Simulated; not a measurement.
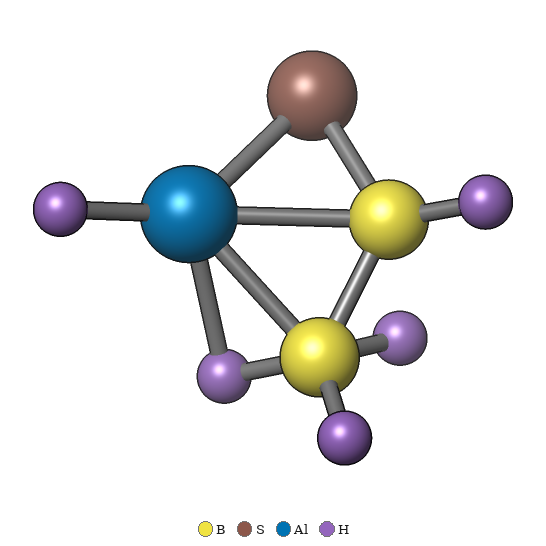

Computed geometry: PBE0-D4/def2-TZVP optimisation. No frequency run is at hand to confirm it as a minimum. Properties computed with RKS PBE0-D4/def2-TZVPP.

What does the calculation give?

The species is AlB2H5S.
- HOMO energy (Kohn–Sham orbital): −7.61 eV
- LUMO energy (Kohn–Sham orbital): −1.30 eV
- HOMO–LUMO gap: 6.31 eV
- dispersion correction: −17.2 kJ/mol

Time and hardware: the PBE0-D4/def2-TZVPP run behind this (9 atoms in its input) took 4.2 s of wall time on 2 threads of Arm Neoverse V1. The host was shared with other jobs. The program was a development build.
